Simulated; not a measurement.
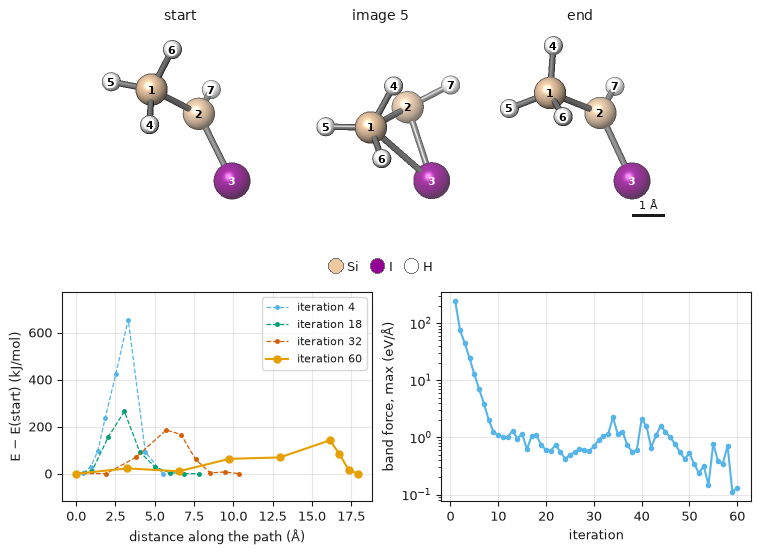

A nudged-elastic-band calculation for Si2H4I (charge +1). Images are numbered from 0 (start) to 8 (end). The plot follows the band through its iterations. A ball-and-stick model, seen from a free direction.

Theory: UKS PBE-D4/def2-SVP. Run with 7 movable images; climbing image; force threshold 0.05 eV/Å; iteration limit 60; starting path through a guess of the saddle point.

Did the band converge, and can the barrier be trusted?

The result isn't final. The band hadn't converged when the run stopped after 60 iterations. The largest component of the band force went from 240 to 0.13 eV/Å. The barrier read from it is provisional, though the highest image hardly moved in the last two iterations. The first iteration put the highest image at 6342.4 kJ/mol. The two ends have nearly the same energy, and the highest point, image 5, lies 142.1 kJ/mol above the start. The profile has 2 maxima (images 1, 5) with a dip at image 2 (+10.2 kJ/mol), which on an unconverged band is provisional.

The PBE-D4/def2-SVP path search behind this (7 atoms in its input) lasted 15 min of wall time on 2 threads of Intel Xeon Platinum 8259CL (Skylake/Cascade Lake), with a peak memory of 0.23 GiB. The host was shared with other jobs. The program was a development build.
